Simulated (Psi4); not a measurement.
**AlSbH$_{3}$F: single-point calculation**

System: AlSbH$_{3}$F, SMILES [F][AlH][SbH2].
Method: TPSSh/def2-SVP, RKS, dispersion D3(BJ), core potentials def2 (Psi4 1.11).

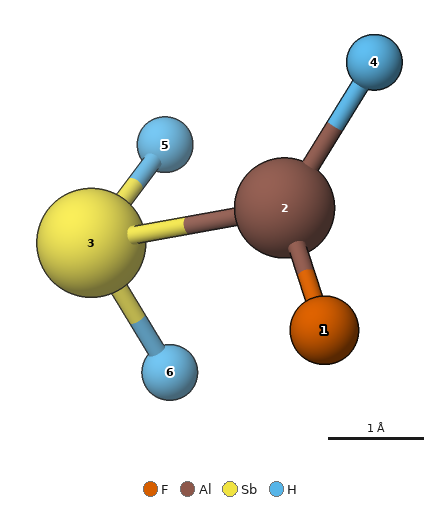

Figure 1. The input geometry (ball-and-stick view, seen at a tilt; atoms are numbered from 1 in the order of the input). Sticks mark near contacts.

## Summary

- outcome: converged
- total energy: −584.159171 hartree
- dispersion energy: −0.004931 hartree
- basis functions: 73
- HOMO: −6.70 eV
- LUMO: −1.76 eV
- dipole moment: 1.27 D
- hardware: 1 thread of Intel Xeon @ 2.50GHz (Skylake/Cascade Lake), 176 GiB of memory available, shared host
- wall time: 15 s
- peak memory: 0.76 GiB

## Input (alfh3sb.py)
```python
import psi4

psi4.set_memory('1600 MB')
psi4.set_num_threads(1)
psi4.set_output_file('psi4.out', False)

with open('alfh3sb.xyz') as f:
    atoms = ''.join(f.readlines()[2:])
mol = psi4.geometry('0 1\n' + atoms + 'symmetry c1')

psi4.set_options({
    'basis': 'def2-SVP',
})

E = psi4.energy('tpssh-d3(bj)')
print('E =', round(E, 9))
```

## File alfh3sb.xyz
```
6
AlFH3Sb
F     -1.075800    -1.518204     1.466560
Al    -0.297300    -0.925104     0.134460
Sb     1.318700     1.117896     0.539060
H     -0.594800    -1.800700    -1.431700
H      0.880900     1.706196    -1.005640
H      0.004400     1.927096     1.272360
```

Command:
```bash
python alfh3sb.py
```

## The program's output
```
Psi4 1.11 release

   => Loading Basis Set <=

    Name: DEF2-SVP
    Role: ORBITAL
    Keyword: BASIS

    !!!  WARNING: ECP capability is in beta. Please check occupations closely.  !!!

   => TPSSH-D3(BJ): Empirical Dispersion <=

        s6 =       1.000000
        s8 =       2.238200
        a1 =       0.452900
        a2 =       4.655000

         ---------------------------------------------------------
                                   SCF
                              RKS Reference
                        1 Threads,   1525 MiB Core
         ---------------------------------------------------------

  ==> Geometry <==

    Molecular point group: c1
    Full point group: C1

    Geometry (in Angstrom), charge = 0, multiplicity = 1:

       Center              X                  Y                   Z               Mass
    ------------   -----------------  -----------------  -----------------  -----------------
         F           -1.848389474057    -2.007886749865     0.904544190643    18.998403162730
         AL          -1.069889474057    -1.414786749865    -0.427555809357    26.981538530000
         SB           0.546110525943     0.628213250135    -0.022955809357   120.903812000000
         H           -1.367389474057    -2.290382749865    -1.993715809357     1.007825032230
         H            0.108310525943     1.216513250135    -1.567655809357     1.007825032230
         H           -0.768189474057     1.437413250135     0.710344190643     1.007825032230

  Running in c1 symmetry.

  Rotational constants: A =      0.58164  B =      0.05221  C =      0.04869 [cm^-1]
  Rotational constants: A =  17437.23316  B =   1565.18436  C =   1459.65671 [MHz]
  Nuclear repulsion =  157.206712164439779

  Charge       = 0
  Multiplicity = 1
  Electrons    = 48
  Nalpha       = 24
  Nbeta        = 24

  ==> Algorithm <==

  SCF Algorithm Type is DF.
  DIIS enabled.
  MOM disabled.
  Fractional occupation disabled.
  Guess Type is SAD.
  Energy threshold   = 1.00e-06
  Density threshold  = 1.00e-06
  Integral threshold = 1.00e-12

  ==> Primary Basis <==

  Basis Set: DEF2-SVP
    Blend: DEF2-SVP
    Number of shells: 33
    Number of basis functions: 73
    Number of Cartesian functions: 77
    Spherical Harmonics?: true
    Max angular momentum: 2

  Core potential: DEF2-SVP
    Number of shells: 4
    Number of ECP primitives: 18
    Number of ECP core electrons: 28
    Max angular momentum: 3

  ==> DFT Potential <==

   => LibXC <=

    Version 7.1.2

   => Composite Functional: TPSSH-D3BJ2B <=

    TPSSh-d3bj2b Hyb-GGA Exchange-Correlation Functional

    Deriv               =              1
    GGA                 =           TRUE
    Meta                =           TRUE

    Exchange Hybrid     =           TRUE
    MP2 Hybrid          =          FALSE

   => Exchange Functionals <=

    0.9000   Tao, Perdew, Staroverov & Scuseria

   => Exact (HF) Exchange <=

    0.1000               HF

   => Correlation Functionals <=

    1.0000   Tao, Perdew, Staroverov & Scuseria

   => LibXC Density Thresholds  <==

    XC_HYB_MGGA_XC_TPSSH:  1.00E-15

   => Molecular Quadrature <=

    Radial Scheme          =       TREUTLER
    Pruning Scheme         =           NONE
    Nuclear Scheme         =       TREUTLER

    Blocking Scheme        =         OCTREE
    BS radius alpha        =              1
    Pruning alpha          =              1
    Radial Points          =             75
    Spherical Points       =            302
    Total Points           =         130232
    Total Blocks           =           1039
    Max Points             =            256
    Max Functions          =             72
    Weights Tolerance      =       1.00E-15

   => Loading Basis Set <=

    Name: (DEF2-SVP AUX)
    Role: JKFIT
    Keyword: DF_BASIS_SCF

  ==> Integral Setup <==

  DFHelper Memory: AOs need 0.021 GiB; user supplied 0.610 GiB.
  SCF_SUBTYPE=INCORE selected. In-core MEM_DF algorithm will be used.
  Using in-core AOs.

  ==> MemDFJK: Density-Fitted J/K Matrices <==

    J tasked:                   Yes
    K tasked:                   Yes
    wK tasked:                   No
    Memory [MiB]:               624
    Algorithm:                 Core
    Schwarz Cutoff:           1E-12
    Mask sparsity (%):       3.7155
    Fitting Condition:        1E-10

   => Auxiliary Basis Set <=

  Basis Set: (DEF2-SVP AUX)
    Blend: DEF2-UNIVERSAL-JKFIT
    Number of shells: 127
    Number of basis functions: 477
    Number of Cartesian functions: 617
    Spherical Harmonics?: true
    Max angular momentum: 5

  Cached 100.0% of DFT collocation blocks in 0.508 [GiB].

  Minimum eigenvalue in the overlap matrix is 1.1782276246E-02.
  Reciprocal condition number of the overlap matrix is 2.8078171165E-03.
    Using symmetric orthogonalization.

  ==> Pre-Iterations <==

  SCF Guess: Superposition of Atomic Densities via on-the-fly atomic UHF (no occupation information).

   -------------------------
    Irrep   Nso     Nmo
   -------------------------
     A         73      73
   -------------------------
    Total      73      73
   -------------------------

  ==> Iterations <==

                           Total Energy        Delta E     RMS |[F,P]|

   @DF-RKS iter SAD:  -582.08990499905713   -5.82090e+02   0.00000e+00
   @DF-RKS iter   1:  -584.00397542901430   -1.91407e+00   7.87544e-03 ADIIS/DIIS
   @DF-RKS iter   2:  -583.82936172659402    1.74614e-01   1.29108e-02 ADIIS/DIIS
   @DF-RKS iter   3:  -584.14732142374726   -3.17960e-01   2.19067e-03 ADIIS/DIIS
   @DF-RKS iter   4:  -584.15871978545249   -1.13984e-02   3.86929e-04 ADIIS/DIIS
   @DF-RKS iter   5:  -584.15906886538949   -3.49080e-04   1.37817e-04 ADIIS/DIIS
   @DF-RKS iter   6:  -584.15916796603983   -9.91007e-05   2.98087e-05 DIIS
   @DF-RKS iter   7:  -584.15917125313570   -3.28710e-06   5.16751e-06 DIIS
   @DF-RKS iter   8:  -584.15917138561053   -1.32475e-07   1.12323e-06 DIIS
   @DF-RKS iter   9:  -584.15917139115584   -5.54530e-09   2.85660e-07 DIIS
  Energy and wave function converged.

  ==> Post-Iterations <==

   Electrons on quadrature grid:
      Ntotal   =   48.0000082589 ; deviation = 8.259e-06

    Orbital Energies [Eh]
    ---------------------

    Doubly Occupied:

       1A    -55.949133     2A    -24.574072     3A     -5.636632
       4A     -4.120511     5A     -3.878220     6A     -3.876057
       7A     -3.873203     8A     -2.671562     9A     -2.665843
      10A     -2.663278    11A     -1.258709    12A     -1.257691
      13A     -1.255431    14A     -1.253663    15A     -1.252320
      16A     -1.097287    17A     -0.563975    18A     -0.435740
      19A     -0.383140    20A     -0.382449    21A     -0.344610
      22A     -0.330704    23A     -0.291779    24A     -0.246333

    Virtual:

      25A     -0.064645    26A     -0.036300    27A     -0.028603
      28A      0.003364    29A      0.031402    30A      0.090813
      31A      0.137036    32A      0.220470    33A      0.253824
      34A      0.256669    35A      0.279426    36A      0.299056
      37A      0.309201    38A      0.317213    39A      0.354986
      40A      0.389291    41A      0.400746    42A      0.415535
      43A      0.447977    44A      0.457846    45A      0.496437
      46A      0.538748    47A      0.604905    48A      0.637959
      49A      0.722827    50A      0.771823    51A      0.823270
      52A      1.249705    53A      1.255883    54A      1.303161
      55A      1.410036    56A      1.486636    57A      1.526810
      58A      1.565471    59A      1.594041    60A      1.624750
      61A      1.702299    62A      1.876309    63A      1.879086
      64A      1.930481    65A      3.082515    66A      3.084581
      67A      3.147934    68A      3.165289    69A      3.448431
      70A     18.314569    71A     18.393830    72A     18.481870
      73A     54.574031

    Final Occupation by Irrep:
              A
    DOCC [    24 ]
    NA   [    24 ]
    NB   [    24 ]

  @DF-RKS Final Energy:  -584.15917139115584

   => Energetics <=

    Nuclear Repulsion Energy =            157.2067121644397787
    One-Electron Energy =               -1211.6865023143141116
    Two-Electron Energy =                 515.1033631139616773
    DFT Exchange-Correlation Energy =     -44.7778137815569082
    Empirical Dispersion Energy =          -0.0049305736862031
    VV10 Nonlocal Energy =                  0.0000000000000000
    Total Energy =                       -584.1591713911558372

Computation Completed

Properties will be evaluated at   0.000000,   0.000000,   0.000000 [a0]

Properties computed using the SCF density matrix

 Multipole Moments:

 ------------------------------------------------------------------------------------
     Multipole            Electronic (a.u.)      Nuclear  (a.u.)        Total (a.u.)
 ------------------------------------------------------------------------------------

 L = 1.  Multiply by 2.5417464519 to convert [e a0] to [Debye]
 Dipole X            :         38.1675162          -37.8149216            0.3525945
 Dipole Y            :         41.2337535          -40.9140068            0.3197467
 Dipole Z            :          1.3483517           -1.5048623           -0.1565107
 Magnitude           :                                                    0.5010553

 ------------------------------------------------------------------------------------

	total time  =         13 seconds =       0.22 minutes
```

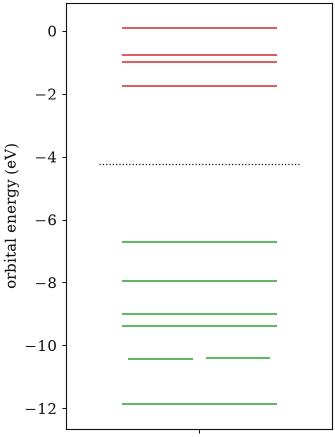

Figure 2. Orbital energies near the frontier; the dotted line parts filled from empty levels, and levels within 0.02 eV of each other stand side by side. Highest filled −6.70 eV, lowest empty −1.76 eV, 4.94 eV apart.
